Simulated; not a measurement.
# K2CdSe2O6 (R-3m): bands and screening cutoff converge together

Wanted: the G0W0 gap of K2CdSe2O6 (R-3m) over a grid of bands and cutoffs.

Program: an electronic-structure code. Level of theory: G0W0 on PBE, plane waves, PAW; PAW set soft_1. Results are calculated unless marked as measured.

### Step 1. The starting structure

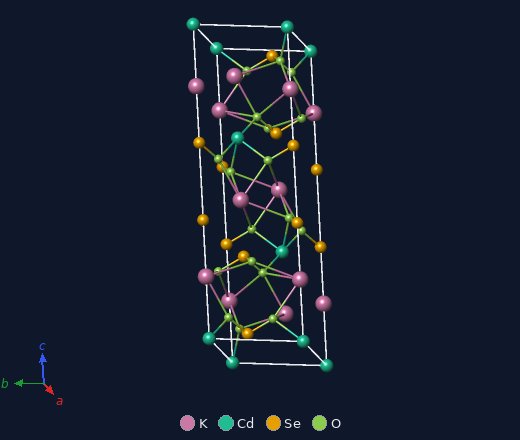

Start, viewed from a free direction; potassium pink, cadmium teal, selenium orange, oxygen green. This picture shows the conventional cell, with its axes. Bonds to atoms that aren't drawn are left out. Some periodic images of atoms are drawn too.

Geometry: measured cell, ions relaxed with PBE. The runs that relaxed it are not among those shown.

### Step 2. 142 empty bands, screening to 50 eV

G0W0 replaces the xc potential by the self-energy, built once from these orbitals. Only a window of levels is corrected, while the sums run over the empty bands that the input names. This step takes PAW set soft_1 files.

Contents of input.yaml:

```yaml
crystal:
  lattice:
    - [2.84875, 1.6447265794, 6.3162]
    - [-2.84875, 1.6447265794, 6.3162]
    - [0.0, -3.2894531587, 6.3162]
  atoms:
    - { symbol: K, position: [0.8028368916, 0.8028368916, 0.8028368916] }
    - { symbol: K, position: [0.1971631084, 0.1971631084, 0.1971631084] }
    - { symbol: Cd, position: [0.0, 0.0, 0.0] }
    - { symbol: Se, position: [0.6229802507, 0.6229802507, 0.6229802507] }
    - { symbol: Se, position: [0.3770197493, 0.3770197493, 0.3770197493] }
    - { symbol: O, position: [0.7422192338, 0.269620956, 0.7422192338] }
    - { symbol: O, position: [0.7422192338, 0.7422192338, 0.269620956] }
    - { symbol: O, position: [0.269620956, 0.7422192338, 0.7422192338] }
    - { symbol: O, position: [0.2577807662, 0.730379044, 0.2577807662] }
    - { symbol: O, position: [0.730379044, 0.2577807662, 0.2577807662] }
    - { symbol: O, position: [0.2577807662, 0.2577807662, 0.730379044] }
kpoints:
  mp_grid: { grid: [2, 2, 2] }
hamiltonian:
  xc: pbe
  pseudopotentials: { kind: paw, paw: { folder: soft_1 } }
scf:
  occupations: { method: fixed }
gw:
  n_empty_bands: 142
  ecut_chi: 50
  qp_bands: [v3, c3]
  qp_kpoints: band_edges
  screening: { model: contour_deformation }
```

Run with:

```sh
> dft run input.yaml --threads 2 --pin off --max-ram 92160MiB --backend cuda --events-out ev --progress --plain --runs-dir out --devices 1 --max-vram 13GiB
```

Numbers of over 12 decimals in the logs are rounded to 6 here.

Output:

```text
GPUs: using 1 of 1 available (devices: 1).
Engine: dft, x86_64-unknown-linux-gnu
Pseudopotentials: kind: paw
Pseudopotential: K, paw, valence charge 9, recommended cutoff 420 eV (normal), soft_1/K.paw
Pseudopotential: Cd, paw, valence charge 20, recommended cutoff 420 eV (normal), soft_1/Cd.paw
Pseudopotential: Se, paw, valence charge 16, recommended cutoff 420 eV (normal), soft_1/Se.paw
Pseudopotential: O, paw, valence charge 6, recommended cutoff 420 eV (normal), soft_1/O.paw
Functional definition: PBE
  parameter kappa = 0.804
  parameter beta = 0.066725
  exchange = pbe_x(kappa = kappa, mu = beta*pi^2/3)
  correlation = pbe_c(beta = beta)
device memory: the entry about to start is reckoned to put 3.0 GiB on a device that reports 63.1 GiB free (of which the cap on the GPU budget leaves the run 13.0 GiB)
GPU FFT provider: cuFFT
GPU libraries: cuBLAS 13.8.2, cuFFT 12.4.0, cuSOLVER 12.3.4
Crystal: 11 atoms, lattice volume = 177.564 Å³
Basis set: ecut = 420 eV, 3465 PW (Γ)
Bands: 64, of which v1, the nominal top of the filled ones, is band 53 counted from 1 (52 counted from 0)
Symmetry: 12 space group operations
Space group: R-3m (ITA 166), of the structure as read, at distance tolerance 5.6e-5 Å
k-points: 4 of 8
Non-local potential: K, projectors of the file, l = 0: 3, l = 1: 2, l = 2: 2
Non-local potential: Cd, projectors of the file, l = 0: 3, l = 1: 2, l = 2: 2, l = 3: 1
Non-local potential: Se, projectors of the file, l = 0: 2, l = 1: 2, l = 2: 3, l = 3: 1
Non-local potential: O, projectors of the file, l = 0: 2, l = 1: 2, l = 2: 1
PAW form: soft (Blöchl's): semilocal exchange-correlation on the pseudo side does not see the compensation charge
PAW one-centre angular grid: K, 110 points (default); XC on 64 Gauss nodes
PAW one-centre angular grid: Cd, 590 points (default); XC on 64 Gauss nodes
PAW one-centre angular grid: Se, 590 points (default); XC on 64 Gauss nodes
PAW one-centre angular grid: O, 110 points (default); XC on 64 Gauss nodes
Initial density: superposition of atomic densities (chi_scale 0.1, normalization cell, long waves kept (reshape's long-wave potential 0.04 eV rms))
Initial wavefunctions: pseudopotential atomic-orbital guess
GPU buffer pool allocated for 110592 grid points (all kernels)
GPU transforms: local potential and band sums: pruned to the plane-wave sphere, on 48×48×48
Functional: x = pbe(κ = 0.804, μ = 0.219515), c = pbe(β = 0.066725)
SCF iter   1: F=—  HF=-25681.301732 eV  |F-HF|=—  |Δ(HF+E_count)|=         —  Δρ=8.86e-2  dr2=2.57e1  ethr=3.10e-3  ⟨swp⟩=5.2  Hψ=818  notcnv=0  defer=30
preconditioner: auto → Resta (q_TF=auto, 2.504 Å⁻¹)  ε∞=3.7  [insulator: Δε(μ)=2.761 eV  Ē_g=14.464 eV  n_scr=46 (ndim 8)  ℏωp=24.0 eV  f_vac=0.008  ε∞_Penn≈3.7]
SCF iter   2: F=—  HF=-25673.579779 eV  |F-HF|=—  |Δ(HF+E_count)|=    7.72e0  Δρ=3.60e-2  dr2=4.42e0  ethr=3.10e-3  ⟨swp⟩=3.5  Hψ=545  notcnv=0  defer=33
SCF iter   3: F=—  HF=-25672.049559 eV  |F-HF|=—  |Δ(HF+E_count)|=    1.53e0  Δρ=1.16e-2  dr2=3.62e-1  ethr=3.10e-3  ⟨swp⟩=3.5  Hψ=507  notcnv=0  defer=32
SCF iter   4: F=—  HF=-25671.976012 eV  |F-HF|=—  |Δ(HF+E_count)|=   7.35e-2  Δρ=5.97e-3  dr2=7.56e-2  ethr=3.42e-4  ⟨swp⟩=3.8  Hψ=504  notcnv=0  defer=28
SCF iter   5: F=—  HF=-25671.966725 eV  |F-HF|=—  |Δ(HF+E_count)|=   9.29e-3  Δρ=3.69e-3  dr2=2.39e-2  ethr=7.13e-5  ⟨swp⟩=3.0  Hψ=393  notcnv=0  defer=35
SCF iter   6: F=—  HF=-25671.962291 eV  |F-HF|=—  |Δ(HF+E_count)|=   4.43e-3  Δρ=7.61e-4  dr2=9.64e-4  ethr=2.25e-5  ⟨swp⟩=3.0  Hψ=347  notcnv=0  defer=35
SCF iter   7: F=—  HF=-25671.962980 eV  |F-HF|=—  |Δ(HF+E_count)|=   6.89e-4  Δρ=1.74e-4  dr2=7.29e-5  ethr=9.09e-7  ⟨swp⟩=2.0  Hψ=512  notcnv=0  defer=35
SCF iter   8: F=—  HF=-25671.963033 eV  |F-HF|=—  |Δ(HF+E_count)|=   5.33e-5  Δρ=5.04e-5  dr2=5.29e-6  ethr=6.88e-8  ⟨swp⟩=2.0  Hψ=434  notcnv=0  defer=27
[...]
NSCF: frozen V_eff on 4 k-points
[...]
device memory: the entry about to start is reckoned to put 2.8 GiB on a device that reports 63.0 GiB free (of which the cap on the GPU budget leaves the run 13.0 GiB)
NSCF: frozen V_eff on 4 k-points
G₀W₀ screening: q 1/4
[... further progress lines ...]
device memory: the entry about to start is reckoned to put 1.3 GiB on a device that reports 64.7 GiB free (of which the cap on the GPU budget leaves the run 13.0 GiB)
NSCF: frozen V_eff on 1 k-points
device memory: the entry about to start is reckoned to put 1.3 GiB on a device that reports 64.7 GiB free (of which the cap on the GPU budget leaves the run 13.0 GiB)
NSCF: frozen V_eff on 1 k-points
device memory: the entry about to start is reckoned to put 1.3 GiB on a device that reports 64.7 GiB free (of which the cap on the GPU budget leaves the run 13.0 GiB)
NSCF: frozen V_eff on 1 k-points
SCF converged after 11 iterations
Free energy (F): -25671.963039 eV
Harris-Foulkes:  -25671.963039 eV  (|F-HF|=5.61e-9)
Internal energy: -25671.963039 eV  (E = F + TS)
E sigma→0 (E₀):  -25671.963039 eV
Fermi energy:    5.537330 eV
--- Per-component energies (eV) ---
  E_band       = -1597.053810
  E_kinetic    = 2182.638556
  E_local      = -13562.797539  (includes V_loc(G=0)·N_el)
  E_nonlocal   = -242.046871
  E_hartree    = 6266.834401
  E_xc         = -1027.408751
  E_vxc        = -1256.058978  (∫ρ·V_xc dr)
  E_paw        = -10900.368071  (= ΣΔE_a)
  E_vpaw       = -1252.461553  (= ΣTr[D̂ρ^β])
  E_aug_tail   = 0.004196  (compensation charges beyond the density's cutoff)
  E_ewald      = -8388.818959
  E_smearing   = -0.000000  (= −TS)
  E_closure    = 0.000000  (closes the sum)
  Σ components = -25671.963039   (vs F -25671.963039, Δ=0.00e0)
--- Band table (eV) ---
  k-point 0: bands = [... 49 lower, 5.1721, 5.3010, 5.3010, 5.3375, 9.4003, 10.0774, 10.0774, 10.7455, ... 7 higher]
  k-point 1: bands = [... 49 lower, 4.9765, 5.0480, 5.2968, 5.5373, 10.0155, 10.1576, 10.9287, 11.7919, ... 7 higher]
  k-point 2: bands = [... 49 lower, 4.9601, 5.1608, 5.3660, 5.4591, 9.9602, 10.3168, 10.9598, 11.7412, ... 7 higher]
  k-point 3: bands = [... 49 lower, 5.1880, 5.2252, 5.2525, 5.2825, 9.7566, 10.1787, 10.2561, 10.2561, ... 7 higher]
--- G₀W₀: contour deformation, 6 samples at zero and on the imaginary axis and 1 off it, 8 q-points, 142 empty bands' worth ---
  eigenvalues of the whole cell's RPA ε∞ on this k-mesh (on a slab, of 1 + 4πα/V) = 2.6163, 3.5597, 3.5597; static W/v taken at q = 0 is 0.302089
  bands read: the sum over 195 bands ends inside a degenerate multiplet in 1 slot, whose members it reads at an even weight; the widest, k=3: bands 195 to 196 (counted from 1) at 1/2 each
  gw.qp_kpoints: band_edges: 4 of 4 stored k-points solved, in 1 pass; an edge of the gap read off the rows below is read off those points alone
    ik  band        ε_KS         Σx   Σc(E_QP)       V_xc       Z   E_QP_lin       E_QP  E_QP is
     0    51      5.3010   -27.9803     4.7251   -22.6157  0.7654     4.6552     4.6615  root
     0    52      5.3010   -27.9803     4.7251   -22.6157  0.7654     4.6552     4.6615  root
     0    53      5.3375   -26.4612     5.0882   -20.6909  0.7521     4.6476     4.6555  root
     0    54      9.4003    -9.9315    -3.7536   -15.0364  0.8320    10.7703    10.7515  root
     0    55     10.0774   -10.6635    -3.0364   -15.1717  0.8131    11.5732    11.5491  root
     0    56     10.0774   -10.6635    -3.0364   -15.1717  0.8131    11.5732    11.5491  root
     1    51      5.0480   -23.0075     3.7307   -18.5626  0.7750     4.3263     4.3338  root
     1    52      5.2968   -27.7508     4.7623   -22.3534  0.7639     4.6555     4.6616  root
     1    53      5.5373   -24.6051     3.9536   -20.0354  0.7724     4.9160     4.9213  root
     1    54     10.0155   -11.8221    -2.9968   -16.2603  0.8117    11.4792    11.4568  root
     1    55     10.1576   -11.2917    -2.9093   -15.6943  0.8092    11.6755    11.6508  root
     1    56     10.9287   -10.3482    -3.4834   -15.4381  0.8143    12.5688    12.5353  root
     2    51      5.1608   -23.4531     3.7763   -18.9494  0.7758     4.4258     4.4335  root
     2    52      5.3660   -28.0199     4.7717   -22.6272  0.7643     4.7390     4.7449  root
[...]
3    52      5.2525   -23.6854     3.7429   -19.3165  0.7750     4.6210     4.6265  root
     3    53      5.2825   -26.3652     5.0933   -20.5752  0.7517     4.5775     4.5858  root
     3    54      9.7566   -10.8868    -3.8330   -16.2915  0.8252    11.3558    11.3282  root
     3    55     10.1787   -10.1952    -3.5727   -15.1874  0.8265    11.6203    11.5982  root
     3    56     10.2561   -11.0412    -3.0745   -15.6450  0.8096    11.8125    11.7853  root
```

Elapsed: 7.2 s, on 1 × NVIDIA H100 80GB HBM3 (shared by 6 runs) with 2 threads of AMD EPYC 7R13 (Zen 3), shared host; peak memory 1.2 GiB.

In the SCF lines HF is the Harris–Foulkes energy and dr2 the Hartree energy of the density residual, in eV; the loop may stop once dr2 is under the threshold and the program's other checks hold. Hψ counts applications of the Hamiltonian.

Numbers from this step:

* bands summed: 195
* RPA ε∞ on this mesh (eigenvalues): 2.616, 3.560, 3.560
* plane waves in the screening matrix: 145
* q-points in the mesh: 8
* G0W0 gap on the mesh: 5.830 eV
* k of the valence top: 0, 0, -0.5
* k of the conduction bottom: 0, 0, 0
* starting gap on the mesh: 3.863 eV
* Z at the valence top: 0.7724
* Z at the conduction bottom: 0.8320
* least direct G0W0 gap on the computed points: 6.090 eV

The gap on the mesh goes from 3.86 eV to 5.83 eV, a correction of +1.97 eV. Between the two edge states, bare exchange in place of the xc potential would open the gap by 9.67 eV, and correlation takes back 7.71 eV.

### Step 3. 740 empty bands, screening to 50 eV

input.yaml: that of step 2 with these lines changed.

```diff
@@ -25,3 +25,3 @@
 gw:
-  n_empty_bands: 142
+  n_empty_bands: 740
   ecut_chi: 50
```

Output:

```text
GPUs: using 1 of 1 available (devices: 1).
[...]
GPU FFT provider: cuFFT
GPU libraries: cuBLAS 13.8.2, cuFFT 12.4.0, cuSOLVER 12.3.4
Crystal: 11 atoms, lattice volume = 177.564 Å³
Basis set: ecut = 420 eV, 3465 PW (Γ)
Bands: 64, of which v1, the nominal top of the filled ones, is band 53 counted from 1 (52 counted from 0)
Symmetry: 12 space group operations
[...]
k-points: 4 of 8
[...]
1    52      5.2968   -27.7508     4.5463   -22.3534  0.7643     4.4343     4.4456  root
[...]
3    53      5.2825   -26.3652     4.8973   -20.5752  0.7523     4.3760     4.3898  root
     3    54      9.7566   -10.8868    -4.2220   -16.2915  0.8249    10.9539    10.9392  root
     3    55     10.1787   -10.1952    -3.8906   -15.1874  0.8262    11.2929    11.2803  root
     3    56     10.2561   -11.0412    -3.3546   -15.6450  0.8094    11.5226    11.5053  root
[key lines of the parts left out:]
SCF converged after 11 iterations
Free energy (F): -25671.963039 eV
Fermi energy:    5.537330 eV
```

Elapsed: 13 s, on 1 × NVIDIA H100 80GB HBM3 (shared by 6 runs) with 2 threads; peak memory 1.4 GiB.

This step gave:

```yaml
bands_summed: 793
rpa_eps_infinity_on_this_mesh_eigenvalues: 2.626, 3.574, 3.574
plane_waves_in_the_screening_matrix: 145
g0w0_gap_on_the_mesh: 5.669 eV
k_of_the_valence_top: 0, 0, -0.5
k_of_the_conduction_bottom: 0, 0, 0
starting_gap_on_the_mesh: 3.863 eV
least_direct_g0w0_gap_on_the_computed_points: 5.917 eV
```

Against the run with 2×2×2 mesh, 142 empty bands, screening to 50 eV, PAW set soft_1 files, the gap moves by −0.16 eV.

### Step 4. 403 empty bands, screening to 100 eV

Another rung: the empty bands reach about as high as the screening cutoff, so the two stay in balance.

input.yaml: that of step 3 with these lines changed.

```diff
@@ -25,4 +25,4 @@
 gw:
-  n_empty_bands: 740
-  ecut_chi: 50
+  n_empty_bands: 403
+  ecut_chi: 100
   qp_bands: [v3, c3]
```

Output:

```text
GPUs: using 1 of 1 available (devices: 1).
[...]
GPU FFT provider: cuFFT
GPU libraries: cuBLAS 13.8.2, cuFFT 12.4.0, cuSOLVER 12.3.4
Crystal: 11 atoms, lattice volume = 177.564 Å³
Basis set: ecut = 420 eV, 3465 PW (Γ)
Bands: 64, of which v1, the nominal top of the filled ones, is band 53 counted from 1 (52 counted from 0)
Symmetry: 12 space group operations
[...]
k-points: 4 of 8
[...]
1    52      5.2968   -27.7508     4.5855   -22.3534  0.7559     4.4748     4.4849  root
[...]
3    53      5.2825   -26.3652     4.9341   -20.5752  0.7440     4.4142     4.4266  root
     3    54      9.7566   -10.8868    -4.1989   -16.2915  0.8197    10.9773    10.9623  root
     3    55     10.1787   -10.1952    -3.8096   -15.1874  0.8215    11.3758    11.3614  root
     3    56     10.2561   -11.0412    -3.3493   -15.6450  0.8035    11.5276    11.5106  root
[key lines of the parts left out:]
SCF converged after 11 iterations
Free energy (F): -25671.963039 eV
Fermi energy:    5.537330 eV
```

Elapsed: 10 s, on 1 × NVIDIA H100 80GB HBM3 (shared by 6 runs) with 2 threads; peak memory 1.4 GiB.

The G0W0 gap on the mesh is 5.744 eV.

### Step 5. 2095 empty bands, screening to 100 eV

input.yaml: that of step 4 with these lines changed.

```diff
@@ -25,3 +25,3 @@
 gw:
-  n_empty_bands: 403
+  n_empty_bands: 2095
   ecut_chi: 100
```

Output:

```text
GPUs: using 1 of 1 available (devices: 1).
[...]
GPU FFT provider: cuFFT
GPU libraries: cuBLAS 13.8.2, cuFFT 12.4.0, cuSOLVER 12.3.4
Crystal: 11 atoms, lattice volume = 177.564 Å³
Basis set: ecut = 420 eV, 3465 PW (Γ)
Bands: 64, of which v1, the nominal top of the filled ones, is band 53 counted from 1 (52 counted from 0)
Symmetry: 12 space group operations
[...]
k-points: 4 of 8
[...]
1    52      5.2968   -27.7508     4.4365   -22.3534  0.7558     4.3216     4.3359  root
[...]
3    53      5.2825   -26.3652     4.7907   -20.5752  0.7440     4.2661     4.2833  root
     3    54      9.7566   -10.8868    -4.3808   -16.2915  0.8195    10.7909    10.7805  root
     3    55     10.1787   -10.1952    -3.9731   -15.1874  0.8215    11.2082    11.1978  root
     3    56     10.2561   -11.0412    -3.4966   -15.6450  0.8035    11.3762    11.3633  root
[key lines of the parts left out:]
SCF converged after 11 iterations
Free energy (F): -25671.963039 eV
Fermi energy:    5.537330 eV
```

Wall time 72 s (1 × NVIDIA H100 80GB HBM3 (shared by 6 runs) with 2 threads); peak memory 2.6 GiB; 2.2 min of CPU time.

The G0W0 gap on the mesh is 5.721 eV.

### Step 6. 142 empty bands, screening to 150 eV

input.yaml: that of step 5 with these lines changed.

```diff
@@ -25,4 +25,4 @@
 gw:
-  n_empty_bands: 2095
-  ecut_chi: 100
+  n_empty_bands: 142
+  ecut_chi: 150
   qp_bands: [v3, c3]
```

Output:

```text
GPUs: using 1 of 1 available (devices: 1).
[...]
GPU FFT provider: cuFFT
GPU libraries: cuBLAS 13.8.2, cuFFT 12.4.0, cuSOLVER 12.3.4
Crystal: 11 atoms, lattice volume = 177.564 Å³
Basis set: ecut = 420 eV, 3465 PW (Γ)
Bands: 64, of which v1, the nominal top of the filled ones, is band 53 counted from 1 (52 counted from 0)
Symmetry: 12 space group operations
[...]
k-points: 4 of 8
[...]
1    52      5.2968   -27.7508     4.9128   -22.3534  0.7532     4.8087     4.8122  root
[...]
3    53      5.2825   -26.3652     5.2548   -20.5752  0.7413     4.7426     4.7473  root
     3    54      9.7566   -10.8868    -3.7440   -16.2915  0.8193    11.4475    11.4172  root
     3    55     10.1787   -10.1952    -3.4511   -15.1874  0.8203    11.7452    11.7198  root
     3    56     10.2561   -11.0412    -3.0041   -15.6450  0.8028    11.8848    11.8559  root
[key lines of the parts left out:]
SCF converged after 11 iterations
Free energy (F): -25671.963039 eV
Fermi energy:    5.537330 eV
```

Elapsed: 7.7 s, on 1 × NVIDIA H100 80GB HBM3 (shared by 6 runs) with 2 threads; peak memory 1.4 GiB.

The G0W0 gap on the mesh is 5.860 eV.

### Step 7. 740 empty bands, screening to 150 eV

input.yaml: that of step 6 with these lines changed.

```diff
@@ -25,3 +25,3 @@
 gw:
-  n_empty_bands: 142
+  n_empty_bands: 740
   ecut_chi: 150
```

Output:

```text
GPUs: using 1 of 1 available (devices: 1).
[...]
GPU FFT provider: cuFFT
GPU libraries: cuBLAS 13.8.2, cuFFT 12.4.0, cuSOLVER 12.3.4
Crystal: 11 atoms, lattice volume = 177.564 Å³
Basis set: ecut = 420 eV, 3465 PW (Γ)
Bands: 64, of which v1, the nominal top of the filled ones, is band 53 counted from 1 (52 counted from 0)
Symmetry: 12 space group operations
[...]
k-points: 4 of 8
[...]
1    52      5.2968   -27.7508     4.4008   -22.3534  0.7526     4.2845     4.3002  root
[...]
3    53      5.2825   -26.3652     4.7535   -20.5752  0.7409     4.2274     4.2460  root
     3    54      9.7566   -10.8868    -4.3413   -16.2915  0.8178    10.8313    10.8200  root
     3    55     10.1787   -10.1952    -3.9394   -15.1874  0.8194    11.2426    11.2316  root
     3    56     10.2561   -11.0412    -3.4958   -15.6450  0.8019    11.3769    11.3641  root
[key lines of the parts left out:]
SCF converged after 11 iterations
Free energy (F): -25671.963039 eV
Fermi energy:    5.537330 eV
```

It took 14 s on 1 × NVIDIA H100 80GB HBM3 (shared by 6 runs) with 2 threads; peak memory 1.7 GiB.

The G0W0 gap on the mesh is 5.815 eV.

[end of part 1 of 2]

[Paths, hosts, dates, memory and timing lines, banners, echoed tables and standing remarks are left out of the program output.]

[Logs are printed without paths, hosts, clocks, repeated set-up lines and the standing remarks that a program may print on its own settings, such as how far it seeks lower states.]

[Runs of the session that timed out or met a known fault of the program may be left out.]

[Cells called generated may have been cut or substituted from an entry of the Crystallography Open Database or the Materials Project.]

[Hosts, paths, dates, database ids (printed as entryN), source tags and the programs' standing remarks are cut or masked in the printed files.]
